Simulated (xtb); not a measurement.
**Run report: BSiN2H7, frequency calculation**

The run: frequency calculation of BSiN2H7, SMILES NBN[SiH3]. Method and program: GFN2-xTB (xtb 6.7.1).

The geometry was optimised with GFN2-xTB.

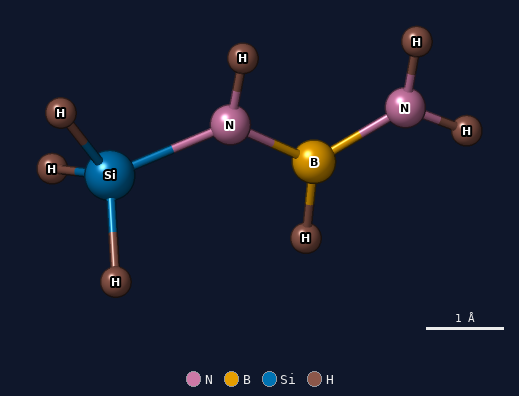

Fig. 1: The structure as given in the input (ball-and-stick view, seen at a tilt). Bond lengths as drawn: B–H 1.17 Å, B–N 1.40 to 1.42 Å, H–N 1.00 to 1.01 Å, H–Si 1.47 Å and N–Si 1.73 Å.

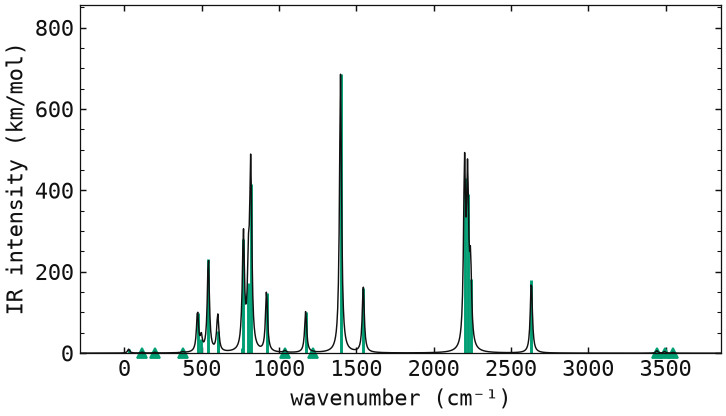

Fig. 2: Harmonic infrared spectrum, unscaled: sticks (degenerate modes added up, dark ones marked on the axis) with a Lorentzian envelope of 16 cm⁻¹ full width, scaled to the tallest stick. 27 modes from 27 to 3548 cm⁻¹, none imaginary. The strongest line is at 1398 cm⁻¹ (686 km/mol).

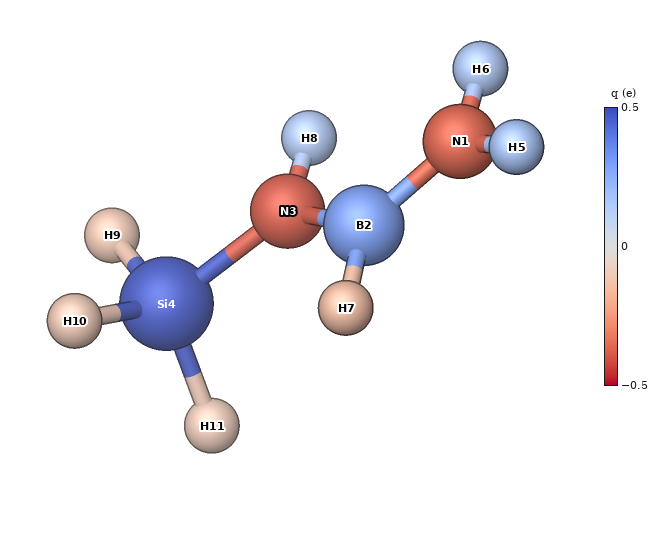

Fig. 3: Mulliken charges, as the colour of each atom (ball-and-stick view, seen at a tilt; atoms are numbered from 1 in the order of the input). By element: N −0.39 to −0.35, B +0.28, Si +0.47 and H −0.13 to +0.15 e.

The input and output of the run follow.

Input file (struc.xyz)
```
11

N     -1.63943200     1.45702500    -0.08006000
B     -0.50909000     0.73887200    -0.47526800
N      0.05042500    -0.24631400     0.37957900
Si     1.40344100    -1.28410100     0.10613600
H     -2.07000300     2.16677300    -0.64414300
H     -2.10602100     1.32079500     0.80070400
H     -0.01821100     0.95163700    -1.51627900
H     -0.42876800    -0.37431000     1.25849400
H      1.62765900    -1.95886800     1.38932600
H      2.57905800    -0.49862300    -0.27863800
H      1.11093100    -2.27289600    -0.93984100
```

File detailed.inp
```
$chrg 0
$spin 0
$symmetry
   desy=0.05
$end
```

Launch command:
```bash
xtb --hess --gfn 2 --input detailed.inp -- struc.xyz > struc.out 2> xtb.err
```

The program's output
```
* xtb version 6.7.1
   ID    Z sym.   atoms
    1    7 N      1, 3
    2    5 B      2
    3   14 Si     4
    4    1 H      5-11

           -------------------------------------------------
          |                Calculation Setup                |
           -------------------------------------------------

          program call               : xtb --hess --gfn 2 --input detailed.inp -- struc.xyz
          coordinate file            : struc.xyz
          omp threads                :                     1

           -------------------------------------------------
          |                 G F N 2 - x T B                 |
           -------------------------------------------------

      * Hamiltonian:
        H0-scaling (s, p, d)           1.850000    2.230000    2.230000
        zeta-weighting                 0.500000
      * Dispersion:
        s8                             2.700000
        a1                             0.520000
        a2                             5.000000
        s9                             5.000000
      * Repulsion:
        kExp                           1.500000    1.000000
        rExp                           1.000000
      * Coulomb:
        alpha                          2.000000
        third order                    shell-resolved
        anisotropic                    true
        a3                             3.000000
        a5                             4.000000
        cn-shift                       1.200000
        cn-exp                         4.000000
        max-rad                        5.000000

          ...................................................
          :                      SETUP                      :
          :.................................................:
          :  # basis functions                  29          :
          :  # atomic orbitals                  28          :
          :  # shells                           16          :
          :  # electrons                        24          :
          :  max. iterations                   250          :
          :  Hamiltonian                  GFN2-xTB          :
          :  restarted?                      false          :
          :  GBSA solvation                  false          :
          :  PC potential                    false          :
          :  electronic temp.          300.0000000     K    :
          :  accuracy                    1.0000000          :
          :  -> integral cutoff          0.2500000E+02      :
          :  -> integral neglect         0.1000000E-07      :
          :  -> SCF convergence          0.1000000E-05 Eh   :
          :  -> wf. convergence          0.1000000E-03 e    :
          :  Broyden damping             0.4000000          :
          :  net charge                          0          :
          :  unpaired electrons                  0          :
          ...................................................

 iter      E             dE          RMSdq      gap      omega  full diag
   1    -12.4722583 -0.124723E+02  0.709E+00    5.04       0.0  T
   2    -12.5897473 -0.117489E+00  0.456E+00    4.96       1.0  T
   3    -12.5917480 -0.200070E-02  0.218E+00    5.54       1.0  T
   4    -12.6000458 -0.829779E-02  0.145E+00    5.42       1.0  T
   5    -12.6054332 -0.538738E-02  0.412E-01    5.46       1.0  T
   6    -12.6054950 -0.617742E-04  0.262E-01    5.48       1.0  T
   7    -12.6055295 -0.345318E-04  0.111E-01    5.46       1.0  T
   8    -12.6055485 -0.190420E-04  0.406E-02    5.47       1.0  T
   9    -12.6055577 -0.919321E-05  0.764E-03    5.46       3.9  T
  10    -12.6055581 -0.362649E-06  0.257E-03    5.46      11.8  T
  11    -12.6055581 -0.370358E-08  0.589E-04    5.46      51.2  T
  12    -12.6055581  0.194398E-08  0.485E-04    5.46      62.2  T

   *** convergence criteria satisfied after 12 iterations ***

         #    Occupation            Energy/Eh            Energy/eV
      -------------------------------------------------------------
         1        2.0000           -0.7076450             -19.2560
       ...           ...                  ...                  ...
         6        2.0000           -0.4784654             -13.0197
         7        2.0000           -0.4275739             -11.6349
         8        2.0000           -0.4268590             -11.6154
         9        2.0000           -0.4143105             -11.2740
        10        2.0000           -0.4076794             -11.0935
        11        2.0000           -0.4065394             -11.0625
        12        2.0000           -0.3678592             -10.0100 (HOMO)
        13                         -0.1671646              -4.5488 (LUMO)
        14                         -0.1649142              -4.4875
        15                         -0.1534055              -4.1744
        16                         -0.1178847              -3.2078
        17                         -0.0349665              -0.9515
       ...                                ...                  ...
        28                          0.7000302              19.0488
      -------------------------------------------------------------
                  HL-Gap            0.2006946 Eh            5.4612 eV
             Fermi-level           -0.2675119 Eh           -7.2794 eV

 SCC (total)                   0 d,  0 h,  0 min,  0.012 sec
 SCC setup                      ...        0 min,  0.000 sec (  1.276%)
 Dispersion                     ...        0 min,  0.000 sec (  0.671%)
 classical contributions        ...        0 min,  0.000 sec (  0.276%)
 integral evaluation            ...        0 min,  0.002 sec ( 14.167%)
 iterations                     ...        0 min,  0.006 sec ( 49.807%)
 molecular gradient             ...        0 min,  0.004 sec ( 31.941%)
 printout                       ...        0 min,  0.000 sec (  1.733%)

         :::::::::::::::::::::::::::::::::::::::::::::::::::::
         ::                     SUMMARY                     ::
         :::::::::::::::::::::::::::::::::::::::::::::::::::::
         :: total energy             -12.454413147077 Eh    ::
         :: gradient norm              0.000035651785 Eh/a0 ::
         :: HOMO-LUMO gap              5.461176751845 eV    ::
         ::.................................................::
         :: SCC energy               -12.605556797639 Eh    ::
         :: -> isotropic ES            0.055425089878 Eh    ::
         :: -> anisotropic ES          0.008464422517 Eh    ::
         :: -> anisotropic XC          0.003988983709 Eh    ::
         :: -> dispersion             -0.005677866511 Eh    ::
         :: repulsion energy           0.151143650561 Eh    ::
         :: add. restraining           0.000000000000 Eh    ::
         :: total charge               0.000000000000 e     ::
         :::::::::::::::::::::::::::::::::::::::::::::::::::::

           -------------------------------------------------
          |                Numerical Hessian                |
           -------------------------------------------------
step length          :   0.00500
SCC accuracy         :   0.30000
Hessian scale factor :   1.00000
frozen atoms in %    :   0.00000    0
RMS gradient         :   0.00004
estimated CPU  time      0.01 min

writing file <hessian>.

 projected vibrational frequencies (cm⁻¹)
eigval :       -0.00    -0.00    -0.00     0.00     0.00     0.00
eigval :       27.23   114.37   197.35   376.38   472.75   496.74
eigval :      542.67   602.27   605.39   758.69   769.54   802.11
eigval :      813.75   817.43   919.11  1038.51  1172.28  1218.06
eigval :     1397.83  1544.85  2200.01  2219.99  2238.91  2632.02
eigval :     3444.18  3494.15  3548.25
           -------------------------------------------------
          |                Property Printout                |
           -------------------------------------------------

    * Orbital Energies and Occupations

         #    Occupation            Energy/Eh            Energy/eV
      -------------------------------------------------------------
         1        2.0000           -0.7076437             -19.2560
         2        2.0000           -0.5877343             -15.9931
         3        2.0000           -0.5576775             -15.1752
         4        2.0000           -0.5130012             -13.9595
         5        2.0000           -0.5054312             -13.7535
         6        2.0000           -0.4784631             -13.0196
         7        2.0000           -0.4275725             -11.6348
         8        2.0000           -0.4268575             -11.6154
         9        2.0000           -0.4143078             -11.2739
        10        2.0000           -0.4076780             -11.0935
        11        2.0000           -0.4065356             -11.0624
        12        2.0000           -0.3678594             -10.0100 (HOMO)
        13                         -0.1671606              -4.5487 (LUMO)
        14                         -0.1649118              -4.4875
        15                         -0.1534041              -4.1743
        16                         -0.1178782              -3.2076
        17                         -0.0349653              -0.9515
        18                         -0.0141419              -0.3848
        19                          0.0645837               1.7574
        20                          0.1421074               3.8669
        21                          0.1953186               5.3149
        22                          0.3518379               9.5740
        23                          0.4191741              11.4063
       ...                                ...                  ...
        28                          0.7000317              19.0488
      -------------------------------------------------------------
                  HL-Gap            0.2006988 Eh            5.4613 eV
             Fermi-level           -0.2675100 Eh           -7.2793 eV

     #   Z          covCN         q      C6AA      α(0)
     1   7 N        2.562    -0.354    29.133     8.016
     2   5 B        2.647     0.278    17.529     7.058
     3   7 N        2.521    -0.386    30.016     8.136
     4  14 Si       3.601     0.474    98.725    19.083
     5   1 H        0.861     0.151     1.395     1.850
     6   1 H        0.860     0.147     1.419     1.866
     7   1 H        0.939    -0.133     6.853     4.093
     8   1 H        0.861     0.141     1.460     1.893
     9   1 H        0.917    -0.120     6.310     3.929
    10   1 H        0.918    -0.100     5.553     3.685
    11   1 H        0.917    -0.101     5.590     3.698

 Mol. C6AA /au·bohr⁶  :       1457.534902
 Mol. C8AA /au·bohr⁸  :      42704.933016
 Mol. α(0) /au        :         63.307615

Wiberg/Mayer (AO) data.
largest (>0.10) Wiberg bond orders for each atom

 ---------------------------------------------------------------------------
     #   Z sym  total        # sym  WBO       # sym  WBO       # sym  WBO
 ---------------------------------------------------------------------------
     1   7 N    3.303 --     2 B    1.301     5 H    0.965     6 H    0.962
     2   5 B    3.484 --     1 N    1.301     3 N    1.203     7 H    0.959
     3   7 N    3.372 --     2 B    1.203     4 Si   1.061     8 H    0.961
     4  14 Si   3.769 --     3 N    1.061    10 H    0.893    11 H    0.891
                             9 H    0.890
     5   1 H    0.977 --     1 N    0.965
     6   1 H    0.978 --     1 N    0.962
     7   1 H    0.982 --     2 B    0.959
     8   1 H    0.980 --     3 N    0.961
     9   1 H    0.985 --     4 Si   0.890
    10   1 H    0.990 --     4 Si   0.893
    11   1 H    0.990 --     4 Si   0.891
 ---------------------------------------------------------------------------

Topologies differ in total number of bonds
Writing topology from bond orders to xtbtopo.mol

molecular dipole:
                 x           y           z       tot (Debye)
 q only:       -0.304       0.061       0.295
   full:       -0.666       0.267       0.447       2.148
molecular quadrupole (traceless):
                xx          xy          yy          xz          yz          zz
Molecule has no symmetry elements
It seems to be the C1 point group
 q only:        1.381      -2.180       0.010      -0.734       0.438      -1.391
  q+dip:        1.079      -1.697      -1.058      -2.158       0.393      -0.021
   full:        1.392      -2.306      -0.652      -1.635       0.312      -0.740

           -------------------------------------------------
          |               Frequency Printout                |
           -------------------------------------------------
 projected vibrational frequencies (cm⁻¹)
eigval :       -0.00    -0.00    -0.00     0.00     0.00     0.00
eigval :       27.23   114.37   197.35   376.38   472.75   496.74
eigval :      542.67   602.27   605.39   758.69   769.54   802.11
eigval :      813.75   817.43   919.11  1038.51  1172.28  1218.06
eigval :     1397.83  1544.85  2200.01  2219.99  2238.91  2632.02
eigval :     3444.18  3494.15  3548.25
 reduced masses (amu)
   1: 11.09   2: 15.13   3: 15.33   4: 17.23   5: 13.53   6: 18.06   7:  2.67   8: 11.66
   9: 11.41  10: 13.37  11:  3.41  12:  1.83  13:  6.19  14:  3.80  15:  3.69  16:  7.00
  17:  2.69  18:  2.29  19:  2.84  20:  3.62  21: 10.38  22:  3.67  23: 11.35  24:  3.80
  25:  9.37  26:  3.67  27:  2.06  28:  1.95  29:  1.50  30:  1.82  31:  1.85  32:  1.58
  33:  2.05
 IR intensities (km·mol⁻¹)
   1:  2.37   2:  1.19   3:  1.07   4:  0.01   5:  1.32   6:  0.70   7:  9.67   8:  2.07
   9:  1.82  10:  2.23  11: 99.22  12: 34.06  13:230.53  14: 53.99  15: 40.16  16: 11.90
  17:280.23  18:173.60  19: 32.27  20:416.64  21:148.25  22:  4.48  23:101.26  24:  0.78
  25:685.52  26:161.07  27:431.73  28:391.88  29:183.16  30:179.54  31:  6.03  32:  3.83
  33:  1.75
 Raman intensities (Ä⁴*amu⁻¹)
   1:  0.00   2:  0.00   3:  0.00   4:  0.00   5:  0.00   6:  0.00   7:  0.00   8:  0.00
   9:  0.00  10:  0.00  11:  0.00  12:  0.00  13:  0.00  14:  0.00  15:  0.00  16:  0.00
  17:  0.00  18:  0.00  19:  0.00  20:  0.00  21:  0.00  22:  0.00  23:  0.00  24:  0.00
  25:  0.00  26:  0.00  27:  0.00  28:  0.00  29:  0.00  30:  0.00  31:  0.00  32:  0.00
  33:  0.00
 output can be read by thermo (or use thermo option).
 writing <g98.out> molden fake output.
 recommended (thermochemical) frequency scaling factor: 1.0
           -------------------------------------------------
          |             Thermodynamic Functions             |
           -------------------------------------------------

c1  symmetry found (for desy threshold:  0.50E-01) used in thermo

          ...................................................
          :                      SETUP                      :
          :.................................................:
          :  # frequencies                          27      :
          :  # imaginary freq.                       0      :
          :  linear?                             false      :
          :  only rotor calc.                    false      :
          :  symmetry                               c1      :
          :  rotational number                       1      :
          :  scaling factor                  1.0000000      :
          :  rotor cutoff                   50.0000000 cm⁻¹ :
          :  imag. cutoff                  -20.0000000 cm⁻¹ :
          :.................................................:

    mode    ω/cm⁻¹     T·S(HO)/kcal·mol⁻¹    T·S(FR)/kcal·mol⁻¹   T·S(vib)
   ------------------------------------------------------------------------
       1     27.23    -1.79528 (  8.09%)    -1.23532 ( 91.91%)    -1.28061
       2    114.37    -0.95212 ( 96.48%)    -0.81116 (  3.52%)    -0.94715
       3    197.35    -0.64330 ( 99.59%)    -0.64965 (  0.41%)    -0.64332
   ------------------------------------------------------------------------

   temp. (K)  partition function   enthalpy   heat capacity  entropy
                                   cal/mol     cal/K/mol   cal/K/mol   J/K/mol
 298.15  VIB   63.1                 2512.549     16.846     14.923
         ROT  0.664E+05              888.752      2.981     25.047
         INT  0.419E+07             3401.302     19.827     39.969
         TR   0.615E+27             1481.254      4.968     38.801
         TOT                        4882.5556    24.7955    78.7709   329.5773

       T/K    H(0)-H(T)+PV         H(T)/Eh          T*S/Eh         G(T)/Eh
   ------------------------------------------------------------------------
    298.15    0.778085E-02    0.862975E-01    0.374266E-01    0.488709E-01
   ------------------------------------------------------------------------

         :::::::::::::::::::::::::::::::::::::::::::::::::::::
         ::                  THERMODYNAMIC                  ::
         :::::::::::::::::::::::::::::::::::::::::::::::::::::
         :: total free energy         -12.405542204533 Eh   ::
         ::.................................................::
         :: total energy              -12.454413150427 Eh   ::
         :: zero point energy           0.078516683271 Eh   ::
         :: G(RRHO) w/o ZPVE           -0.029645737377 Eh   ::
         :: G(RRHO) contrib.            0.048870945894 Eh   ::
         :::::::::::::::::::::::::::::::::::::::::::::::::::::

           -------------------------------------------------
          | TOTAL ENERGY              -12.454413150427 Eh   |
          | TOTAL ENTHALPY            -12.368115619497 Eh   |
          | TOTAL FREE ENERGY         -12.405542204533 Eh   |
          | GRADIENT NORM               0.000036455464 Eh/α |
          | HOMO-LUMO GAP               5.461292612112 eV   |
           -------------------------------------------------

------------------------------------------------------------------------
------------------------------------------------------------------------
 total:
 *  cpu-time:     0 d,  0 h,  0 min,  0.657 sec
 * ratio c/w:     0.988 speedup
 SCF:
 *  cpu-time:     0 d,  0 h,  0 min,  0.012 sec
 * ratio c/w:     0.993 speedup
 analytical hessian:
 *  cpu-time:     0 d,  0 h,  0 min,  0.621 sec
 * ratio c/w:     0.987 speedup
```

Standard error
```
normal termination of xtb
```

Summary

| quantity | value |
| --- | --- |
| outcome | converged |
| electrons treated | 24 |
| total energy | −12.454413 hartree |
| dispersion energy | −0.005678 hartree |
| basis functions | 29 |
| HOMO | −10.01 eV |
| LUMO | −4.55 eV |
| zero-point energy | 0.078517 hartree |
| dipole moment | 2.15 D |
| wavenumbers, lowest and highest | 27 and 3548 cm⁻¹ |
| hardware | 1 thread of Intel Xeon @ 2.50GHz (Skylake/Cascade Lake), 189 GiB of memory available, shared host |
| wall time | 0.72 s |
| peak memory | 0.071 GiB |

Notes

Settings chosen away from the usual ones: method = gfn2-xtb; task = frequencies; x = {"symmetry_threshold": 0.05}; geo = {"prev": "A"}.
